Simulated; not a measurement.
# Simulated STM of Cr monolayer on Ni(111), started antiferromagnetic, part 2 of 3

Aim: Tersoff-Hamann images and vacuum spectra of Cr monolayer on Ni(111), started antiferromagnetic.

Plane-wave DFT, PBE, built-in PAW (the session's first sound run).

So far, work function, upper face (eV): step 2 (relaxation) 5.35.

## Step 3: Images and spectra

This step: plane-wave DFT, PBE, built-in PAW; Tersoff-Hamann images.

In the Tersoff-Hamann model the current follows the density of the states between the Fermi level and the bias, at the tip's place. That density is a faint tail, so the mesh is dense, empty bands are added and converged tightly, and narrow windows give the spectrum.

Input file input.yaml:

```yaml
crystal:
  lattice:
    - [4.9780317395, 0.0, 0.0]
    - [1.2445079349, 2.1555509736, 0.0]
    - [0.0, 0.0, 25.1290917902]
  atoms:
    - { symbol: Ni, position: [0.33333333, 0.66666667, 0.3382533707], spin: 0.7 }
    - { symbol: Ni, position: [0.83333333, 0.66666667, 0.3382533707], spin: 0.7 }
    - { symbol: Ni, position: [0.0, 0.0, 0.4191266853], spin: 0.7 }
    - { symbol: Ni, position: [0.5, 0.0, 0.4191266853], spin: 0.7 }
    - { symbol: Ni, position: [0.1662243006, 0.3340809429, 0.4999353096], spin: 0.7 }
    - { symbol: Ni, position: [0.6662219931, 0.3340717195, 0.4997812638], spin: 0.7 }
    - { symbol: Ni, position: [0.3331120686, 0.6672621946, 0.5824796715], spin: 0.7 }
    - { symbol: Ni, position: [0.8336991735, 0.6666527212, 0.5822780982], spin: 0.7 }
    - { symbol: Cr, position: [-0.0020384628, 0.0023881388, 0.6626273939], spin: 3.0 }
    - { symbol: Cr, position: [0.4979458273, 0.0024854023, 0.6629722837], spin: -3.0 }
magnetization:
  spin_polarized: true
kpoints:
  mp_grid: { grid: [18, 30, 1] }
hamiltonian:
  xc: pbe
scf:
  occupations: { method: fermi_dirac, width: 0.05 }
  convergence: { dr2_threshold: 1.0e-09 }
  n_extra_bands: 22
efield:
  axis: 3
  dipole_correction: true
  ramp_position: 0.97
  ramp_width: 0.06
output:
  band_densities:
    - { e_range: [-0.2, 0] }
    - { e_range: [-0.7, 0] }
    - { e_range: [-1.5, 0] }
    - { e_range: [0, 0.2] }
    - { e_range: [0, 0.7] }
    - { e_range: [0, 1.5] }
    - { e_range: [-2.0, -1.8] }
    - { e_range: [-1.8, -1.6] }
    - { e_range: [-1.6, -1.4] }
    - { e_range: [-1.4, -1.2] }
    - { e_range: [-1.2, -1.0] }
    - { e_range: [-1.0, -0.8] }
    - { e_range: [-0.8, -0.6] }
    - { e_range: [-0.6, -0.4] }
    - { e_range: [-0.4, -0.2] }
    - { e_range: [0.2, 0.4] }
    - { e_range: [0.4, 0.6] }
    - { e_range: [0.6, 0.8] }
    - { e_range: [0.8, 1.0] }
    - { e_range: [1.0, 1.2] }
    - { e_range: [1.2, 1.4] }
    - { e_range: [1.4, 1.6] }
    - { e_range: [1.6, 1.8] }
    - { e_range: [1.8, 2.0] }
  band_residual_tolerance: 0.0001
  dos: { projected: true, e_range: [-5, 4] }
  write_potential: true
  write_density: true
  volumetric_format: npy
```

Launch:

```bash
$ dft run input.yaml --threads 8 --pin off --max-ram 12288MiB --backend cpu --events-out ev --progress --plain --runs-dir out
```

Numbers of over 12 decimals in the logs are rounded to 6 here.

The log of the run:

```text
Warning: the band count 108 (scf.n_extra_bands) hosts the net moment |M| = 5.6000 μB (N_el = 172) but caps the reachable moment at 2·n_bands − N_el = 44.0000 μB, below the 111 bands that the automatic rule leaves for it — a moment growing past the seed, or the majority channel's smearing tail, pins there with fewer empty majority states than that count leaves; raise or omit scf.n_extra_bands unless the cap is intended
[...]
Crystal: 10 atoms, lattice volume = 269.645 Å³
Basis set: ecut = 420 eV, 5193 PW (Γ)
Bands: 108, of which v1, the nominal top of the filled ones, is band 86 counted from 1 (85 counted from 0)
Symmetry: 1 space group operations
k-points: 272 of 540 (time reversal used)
[...]
Starting moments: Σ|m| = 11.6 μB on 10 of 10 sites
[...]
SCF iter   1: F=—  HF=-53463.336061 eV  |F-HF|=—  |Δ(HF+E_count)|=         —  Δρ=4.05e-2 (↑3.55e-2 ↓4.05e-2)  dr2=3.25e1  dr2_m=7.80e-1  M=5.376 μB ∫|m|=10.178 μB  β_m=1.00  ethr=3.10e-3  p=0.000 e·Å  D=3.67e-10 V/Å  ΔV_dip=-0.00 eV  dr2_dipole=5.27e0  V_vac-E_F(+/−)=7.06/7.06 eV  ⟨swp⟩=8.0  Hψ=272679  notcnv=0  defer=2336
[...]
SCF iter  28: F=-53469.542181 eV  HF=-53469.542181 eV  |F-HF|=1.01e-9  |Δ(HF+E_count)|=  1.96e-10  Δρ=3.26e-7 (↑7.51e-8 ↓3.26e-7)  dr2=9.72e-10  dr2_m=4.96e-11  M=3.665 μB ∫|m|=7.392 μB  ethr=1.00e-12  p=-0.018 e·Å  D=-1.22e-2 V/Å  ΔV_dip=0.31 eV  dr2_dipole=2.49e-10  V_vac-E_F(+/−)=5.37/5.06 eV  ⟨swp⟩=14.5  Hψ=236652  notcnv=0
SCF 1 converged in 28 iterations: F = -53469.542181 eV  dr2 = 9.72e-10
[...]
Starting moments: Σ|m| = 26 μB on 10 of 10 sites
SCF iter   1: F=—  HF=-53476.021962 eV  |F-HF|=—  |Δ(HF+E_count)|=         —  Δρ=2.48e-1 (↑1.50e-1 ↓2.48e-1)  dr2=8.83e2  dr2_m=7.32e1  M=2.332 μB ∫|m|=5.454 μB  β_m=0.30  ethr=3.10e-3  p=0.000 e·Å  D=3.67e-10 V/Å  ΔV_dip=-0.00 eV  dr2_dipole=3.15e2  V_vac-E_F(+/−)=8.31/8.31 eV  ⟨swp⟩=9.2  Hψ=287631  notcnv=0  defer=762
efield: sawtooth ramp at fractional position 0.9700 (kept from the solve that this one continues, or follows in the run), width 0.0600; the density the first Hamiltonian is built on has a dipole p = 0.000 e·Å; the dipole correction subtracts the counter field D = 3.67e-10 V/Å, which shifts the + side's vacuum level by -0.00 eV against the − side's; the planar-averaged density in the ramp window peaks in size at 2.2e-6 e/Å³
[...]
SCF iter   2: F=—  HF=-53471.845693 eV  |F-HF|=—  |Δ(HF+E_count)|=    4.18e0  Δρ=1.53e-1 (↑8.98e-2 ↓1.53e-1)  dr2=4.41e2  dr2_m=2.71e1  M=3.286 μB ∫|m|=7.131 μB  β_m=0.30  ethr=3.10e-3  p=-0.001 e·Å  D=-4.14e-4 V/Å  ΔV_dip=0.01 eV  dr2_dipole=1.72e2  V_vac-E_F(+/−)=6.54/6.53 eV  ⟨swp⟩=3.0  Hψ=120152  notcnv=0  defer=5520  κ⁻¹=1.0e0(r=1)
[...]
SCF iter   8: F=—  HF=-53469.336567 eV  |F-HF|=—  |Δ(HF+E_count)|=   7.62e-2  Δρ=1.51e-2 (↑1.51e-2 ↓1.36e-2)  dr2=1.12e-1  dr2_m=4.89e-1  M=4.715 μB ∫|m|=10.269 μB  β_m=1.20  ethr=5.55e-5  p=-0.004 e·Å  D=-2.96e-3 V/Å  ΔV_dip=0.07 eV  dr2_dipole=1.95e-2  V_vac-E_F(+/−)=5.16/5.09 eV  ⟨swp⟩=2.3  Hψ=87906  notcnv=0  defer=4765
[...]
spin-set hold released at iteration 8 (site moments contracting): the magnetisation degrees of freedom join the quasi-Newton model from the next iteration; the mixer history was flushed
SCF iter   9: F=—  HF=-53469.306133 eV  |F-HF|=—  |Δ(HF+E_count)|=   3.04e-2  Δρ=3.89e-3 (↑3.10e-3 ↓3.89e-3)  dr2=1.62e-1  dr2_m=7.62e-3  M=4.472 μB ∫|m|=9.971 μB  β_m=0.34  ethr=5.55e-5  p=-0.005 e·Å  D=-3.12e-3 V/Å  ΔV_dip=0.08 eV  dr2_dipole=7.64e-3  V_vac-E_F(+/−)=5.18/5.10 eV  ⟨swp⟩=2.0  Hψ=108795  notcnv=0  defer=4769
[...]
SCF iter  49: F=-53469.542181 eV  HF=-53469.542181 eV  |F-HF|=2.18e-11  |Δ(HF+E_count)|=  2.18e-11  Δρ=2.29e-7 (↑2.19e-7 ↓2.29e-7)  dr2=3.65e-10  dr2_m=2.90e-11  M=3.665 μB ∫|m|=7.392 μB  ethr=1.00e-12  p=-0.018 e·Å  D=-1.22e-2 V/Å  ΔV_dip=0.31 eV  dr2_dipole=9.86e-12  V_vac-E_F(+/−)=5.37/5.06 eV  ⟨swp⟩=3.0  Hψ=126883  notcnv=0
SCF 2 converged in 49 iterations: F = -53469.542181 eV  dr2 = 3.65e-10
solved again in the potential of the output density, not every published eigenvalue holds within its bar: in spin ↑, 7755 eigenvalues moved, the lowest at band 3; the one that moved furthest (k=15, band 4), published at -98.887 eV, moved by 0.00029 eV, against a bar of 0.00014 eV; in spin ↓, 8158 eigenvalues moved, the lowest at band 0; the one that moved furthest (k=15, band 7), published at -97.991 eV, moved by 0.0 [...]
WARN: The input density's exchange-correlation potential varies sharply where the density is thin. Do not read a vacuum level from v_tot or v_xc, or from such a field of the output density. On a cell that repeats whose density bears no net charge and no dipole along the vacuum's axis use v_es (v_loc + v_h of the components); under efield.dipole_correction with no amplitude use v_es + v_field, which holds any external [...]
NSCF: frozen V_eff on 2 k-points
[...]
SCF converged after 28 iterations
Magnetization: 3.6651 μB (87.8325 up, 84.1675 down)
Absolute magnetization: 7.4203 μB (∫|ρ↑−ρ↓|, with the PAW one-centre terms)
[...]
Per-site moments (μB) at R_I (Å): [(0.735243, 1.026719), (0.721403, 1.026719), (0.724628, 1.025326), (0.716242, 1.024489), (0.562212, 1.025788), (0.519774, 1.024489), (0.020382, 1.022468), (0.095500, 1.021056), (1.212064, 1.021056), (-1.363502, 1.022531)]
Free energy (F): -53469.542181 eV
[...]
Internal energy: -53469.405651 eV  (E = F + TS)
E sigma→0 (E₀):  -53469.473916 eV
Entropy (-TS):   -0.136530 eV (-13.653 meV/atom)
Fermi energy:    4.527130 eV
Dipole field:    D = -0.012138 V/Å  (p = -0.018087 e·Å, saw-weighted, corrected)
Work function:   Φ+ = 5.3678 eV   Φ− = 5.0628 eV
[...]
--- Band table (eV; the first three rows and the last of 544) ---
  k-point 0 ↑: bands = [... 82 lower, 3.9074, 3.9223, 4.0846, 4.1223, 4.1277, 4.3583, 4.4235, 4.5841, ... 18 higher]
  k-point 1 ↑: bands = [... 82 lower, 3.8883, 3.9326, 4.0620, 4.1046, 4.1895, 4.2972, 4.4072, 4.5971, ... 18 higher]
  k-point 2 ↑: bands = [... 82 lower, 3.8928, 3.9086, 4.0066, 4.0483, 4.1820, 4.2122, 4.3889, 4.6558, ... 18 higher]
  k-point 271 ↓: bands = [... 82 lower, 4.6040, 4.7141, 4.7632, 4.8169, 4.8743, 5.0674, 5.5299, 5.7405, ... 18 higher]
--- Band densities, each state counted as filled ---
  window                                       electrons  max residual (eV)  cut levels
  e_range: [-0.2, 0]                 0.581481 + 2.444444             3.1e-6           0
  e_range: [-0.7, 0]                 6.144444 + 8.746296             3.1e-6           0
  e_range: [-1.5, 0]               16.877778 + 17.814815             3.1e-6           0
  e_range: [0, 0.2]                  0.781481 + 2.651852             1.2e-5           0
  e_range: [0, 0.7]                  2.612963 + 5.766667             4.5e-5           0
  e_range: [0, 1.5]                  5.438889 + 8.981481             4.9e-5           0
  e_range: [-2, -1.8]                2.175926 + 2.159259             2.8e-6           0
  e_range: [-1.8, -1.6]              2.407407 + 2.848148             2.8e-6           0
  e_range: [-1.6, -1.4]              1.811111 + 3.172222             2.8e-6           0
  e_range: [-1.4, -1.2]              2.748148 + 2.231481             2.8e-6           0
  e_range: [-1.2, -1]                2.948148 + 2.583333             2.7e-6           0
  e_range: [-1, -0.8]                2.633333 + 1.807407             2.8e-6           0
  e_range: [-0.8, -0.6]              3.488889 + 2.787037             2.8e-6           0
  e_range: [-0.6, -0.4]              2.507407 + 2.327778             2.8e-6           0
  e_range: [-0.4, -0.2]              1.025926 + 2.305556             2.8e-6           0
  e_range: [0.2, 0.4]                0.864815 + 1.888889             1.3e-5           0
  e_range: [0.4, 0.6]                0.646296 + 0.905556             4.5e-5           0
  e_range: [0.6, 0.8]                0.675926 + 0.792593             4.6e-5           0
  e_range: [0.8, 1]                  0.812963 + 0.859259             4.9e-5           0
  e_range: [1, 1.2]                  0.655556 + 0.683333             3.4e-5           0
  e_range: [1.2, 1.4]                0.664815 + 0.837037             3.5e-5           0
  e_range: [1.4, 1.6]                0.662963 + 0.668519             4.8e-5           0
  e_range: [1.6, 1.8]                0.698148 + 0.657407             4.9e-5           0
  e_range: [1.8, 2]                  0.522222 + 0.475926             3.6e-5           0
```

Elapsed: 50 min, on 8 threads of Arm Neoverse N1, shared host; peak memory 9.3 GiB; 6.5 h of CPU time.

Numbers from this step:

| Item | Value |
| --- | --- |
| energy at zero smearing | -53469.4739 eV |
| total moment | 3.665 μB |
| work function, upper face | 5.368 eV |
| work function, lower face | 5.063 eV |
| dipole along the normal | -0.01809 e·Å |
| decay constant at -0.2 V | 1.223 Å⁻¹ |
| decay constant at -0.7 V | 1.228 Å⁻¹ |
| decay constant at -1.5 V | 1.250 Å⁻¹ |
| decay constant at +0.2 V | 1.260 Å⁻¹ |
| decay constant at +0.7 V | 1.244 Å⁻¹ |
| decay constant at +1.5 V | 1.183 Å⁻¹ |
| step between the vacuum levels | 0.3050 eV |

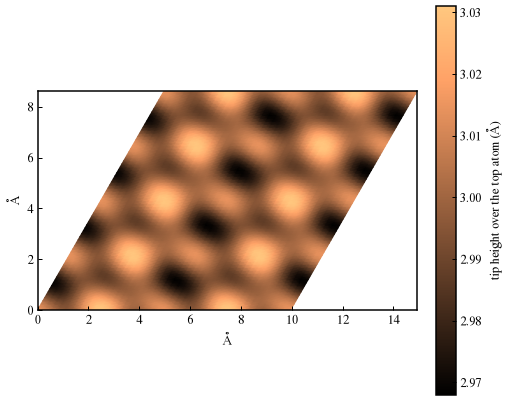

Tip height over the top atom over a1 and a2. Constant current at the density 2.589e-04 e/Å^3, sample bias +0.7 V. The cell is repeated, with its origin at the lower left corner.

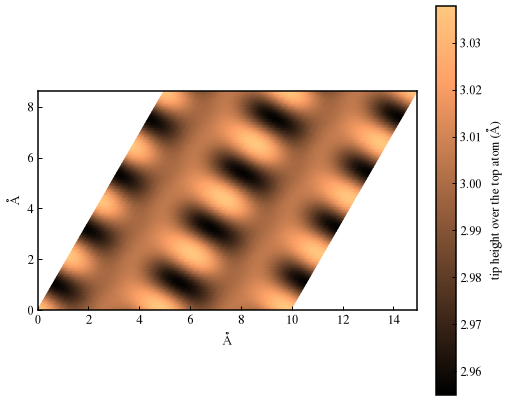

Tip height over the top atom over a1 and a2. Constant current at the density 2.622e-04 e/Å^3, sample bias +0.7 V, tip polarisation 0.4 along the up spin. The cell is repeated, with its origin at the lower left corner.

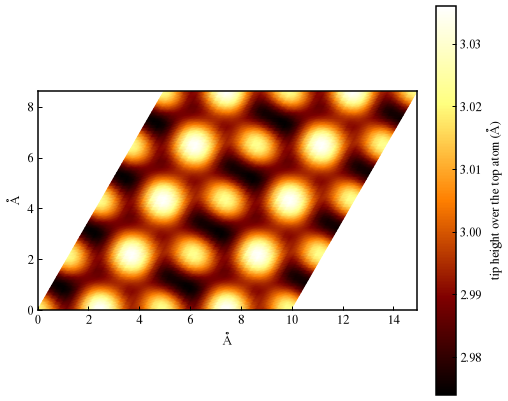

Tip height over the top atom over a1 and a2. Constant current at the density 6.004e-04 e/Å^3, sample bias +1.5 V. The cell is repeated, with its origin at the lower left corner.

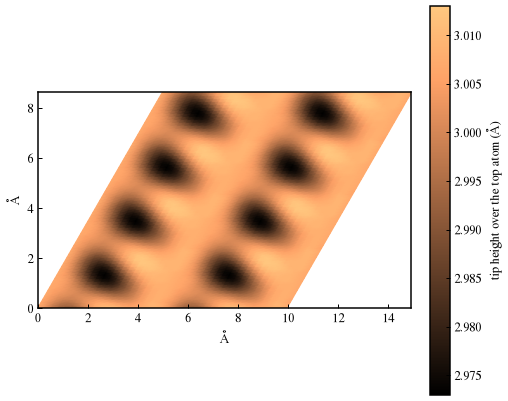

Tip height over the top atom over a1 and a2. Constant current at the density 8.661e-05 e/Å^3, sample bias -0.2 V. The cell is repeated, with its origin at the lower left corner.

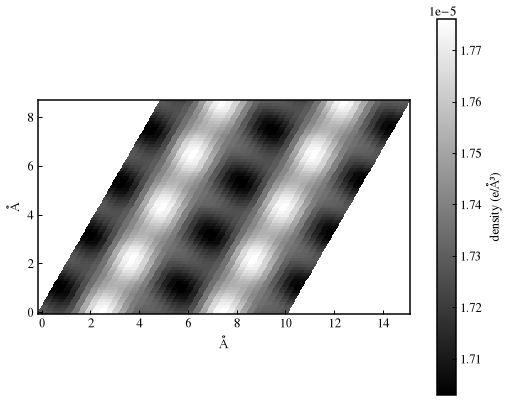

Density over a1 and a2. Constant height 4.5 Å over the top atom, sample bias +1.5 V. The cell is repeated, with its origin at the lower left corner.

Table of local density of states 4 A over the top atom by energy, zero at the Fermi level; values in e/(Å³ eV):

```tsv
energy (eV)	mean over the cell	over the first top atom	over the second top atom	over Cr (atom 9)	over Ni (atom 7)
-1.90	5.2e-6	4.9e-6	5.2e-6	4.9e-6	5.1e-6
-1.70	9.1e-6	8.2e-6	9.2e-6	8.2e-6	9.6e-6
-1.50	8.1e-6	7.9e-6	7.4e-6	7.9e-6	8.4e-6
-1.30	8.8e-6	8.1e-6	8.5e-6	8.1e-6	9.5e-6
-1.10	1.3e-5	1.2e-5	1.3e-5	1.2e-5	1.3e-5
-0.90	2.2e-5	2.1e-5	2.1e-5	2.1e-5	2.1e-5
-0.70	8.2e-5	7.8e-5	8.5e-5	7.8e-5	8.4e-5
-0.50	2.2e-4	2.3e-4	2.2e-4	2.3e-4	2.3e-4
-0.30	1.3e-4	1.3e-4	1.2e-4	1.3e-4	1.2e-4
-0.10	3.9e-5	3.9e-5	3.9e-5	3.9e-5	3.8e-5
0.10	2.6e-5	2.4e-5	2.7e-5	2.4e-5	2.5e-5
0.30	3.8e-5	3.8e-5	4.0e-5	3.8e-5	3.8e-5
0.50	3.1e-5	3.3e-5	3.1e-5	3.3e-5	3.0e-5
0.70	3.4e-5	3.3e-5	3.6e-5	3.3e-5	3.4e-5
0.90	6.6e-5	6.8e-5	6.5e-5	6.8e-5	6.4e-5
1.10	3.9e-5	4.1e-5	3.8e-5	4.1e-5	3.8e-5
1.30	3.5e-5	3.4e-5	3.8e-5	3.4e-5	3.6e-5
1.50	3.0e-5	2.9e-5	3.3e-5	2.9e-5	3.2e-5
1.70	4.5e-5	4.6e-5	4.5e-5	4.6e-5	4.4e-5
1.90	5.4e-5	5.3e-5	5.6e-5	5.3e-5	5.5e-5
```

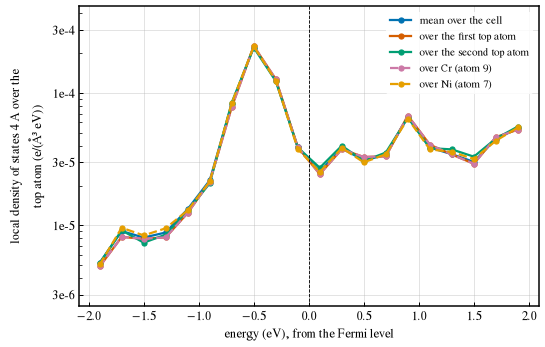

Local density of states 4 A over the top atom, plotted against energy.

Table of spin polarisation of the vacuum states at 4 A by energy, zero at the Fermi level:

```tsv
energy (eV)	mean over the cell	over the first top atom	over the second top atom	over Cr (atom 9)	over Ni (atom 7)
-1.90	0.245	0.195	0.290	0.195	0.305
-1.70	-0.00570	-0.141	0.108	-0.141	0.0499
-1.50	-0.175	-0.270	-0.0714	-0.270	-0.193
-1.30	0.0114	0.127	-0.0909	0.127	-0.125
-1.10	-0.107	0.0688	-0.284	0.0688	-0.195
-0.90	-0.143	-0.0152	-0.293	-0.0152	-0.119
-0.70	-0.150	-0.0668	-0.232	-0.0668	-0.178
-0.50	0.0271	0.210	-0.163	0.210	-0.0776
-0.30	0.184	0.345	0.0195	0.345	0.104
-0.10	-0.335	-0.170	-0.496	-0.170	-0.378
0.10	-0.152	0.0287	-0.311	0.0287	-0.134
0.30	0.238	0.312	0.160	0.312	0.263
0.50	-0.0425	-0.0426	-0.0499	-0.0426	0.0183
0.70	-0.0640	-0.123	-0.00810	-0.123	-0.124
0.90	0.107	-0.0415	0.258	-0.0415	0.151
1.10	0.00382	-0.297	0.318	-0.297	0.279
1.30	0.0169	-0.485	0.470	-0.485	0.243
1.50	0.115	-0.411	0.579	-0.411	0.430
1.70	-0.0820	-0.495	0.345	-0.495	0.198
1.90	0.0761	-0.190	0.331	-0.190	0.259
```

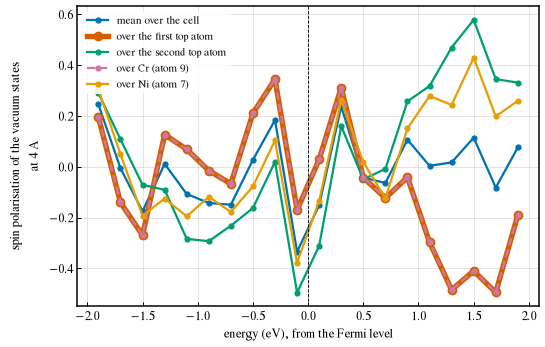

Spin polarisation of the vacuum states at 4 A, plotted against energy.

States from -1.5 to 0 eV. Table of planar mean of the window's density by height over the top atom:

```tsv
height over the top atom (Å)	planar mean of the window's density (e/Å³)
1.50	0.0365
1.75	0.0219
2.00	0.0127
2.25	0.00720
2.50	0.00402
2.75	0.00222
3.00	0.00122
3.25	6.6e-4
3.50	3.6e-4
3.75	1.9e-4
4.00	1.0e-4
4.25	5.5e-5
4.50	2.9e-5
4.75	1.6e-5
5.00	8.2e-6
5.25	4.3e-6
5.50	2.3e-6
5.75	1.2e-6
6.00	6.3e-7
6.25	3.3e-7
6.50	1.7e-7
6.75	9.1e-8
```

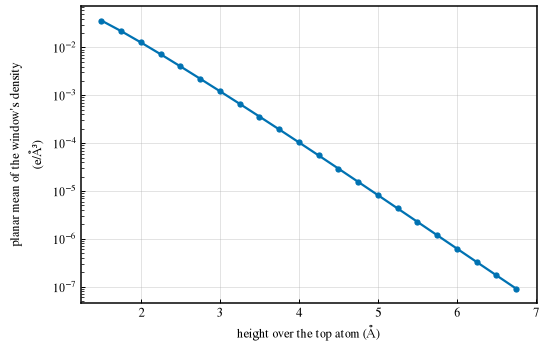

Planar mean of the window's density, plotted against height over the top atom.

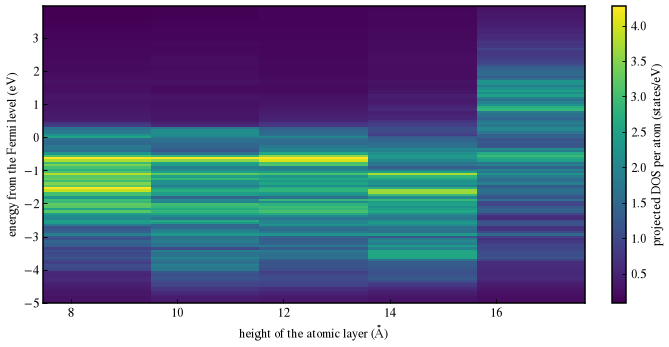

Projected DOS per atom over height of the atomic layer and energy from the Fermi level. Layers: Ni2 Ni2 Ni2 Ni2 Cr2 from below.

Site moment by atom:

```tsv
atom	site moment (μB)
Ni1	0.74
Ni2	0.72
Ni3	0.72
Ni4	0.72
Ni5	0.56
Ni6	0.52
Ni7	0.02
Ni8	0.10
Cr9	1.21
Cr10	-1.36
```

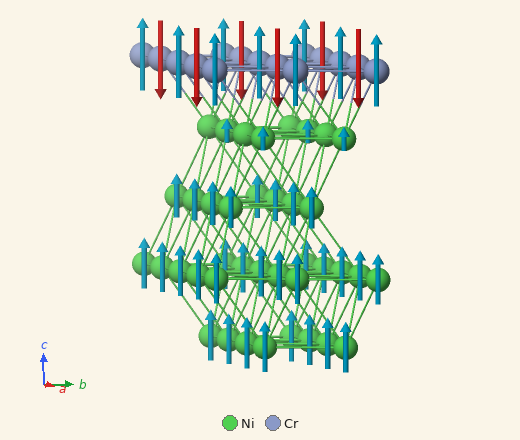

Site moment as arrows, the longest 1.36 μB. Up and down stand for the sign. Arrows give size and sign along the axis of quantisation, drawn up and down the page. Each arrow also spans its atom, so small moments look longer than they are. The two directions have two colours. 2×2×1 cells are drawn. Some periodic images of atoms are drawn too.

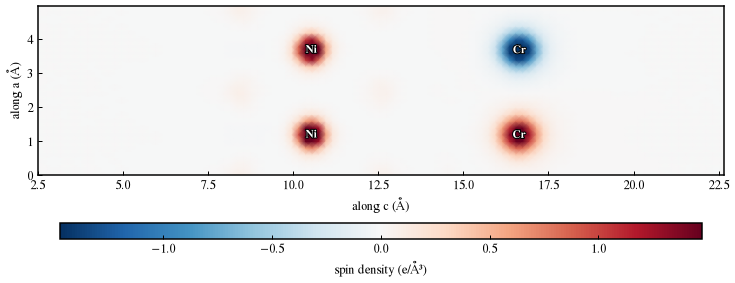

Spin density in the ca plane at fractional y = 0.000, with atoms of Ni and Cr within 0.2 Å of it. The map starts off the cell's origin, so that atoms lie inside it. The far vacuum is left out of the map.

(Continued in part 3 of 3.)

[Logs are printed without paths, hosts, clocks, repeated set-up lines and the standing remarks that a program may print on its own settings, such as how far it seeks lower states.]

[Hosts, paths, dates, database ids (printed as entryN), source tags and the programs' standing remarks are cut or masked in the printed files.]
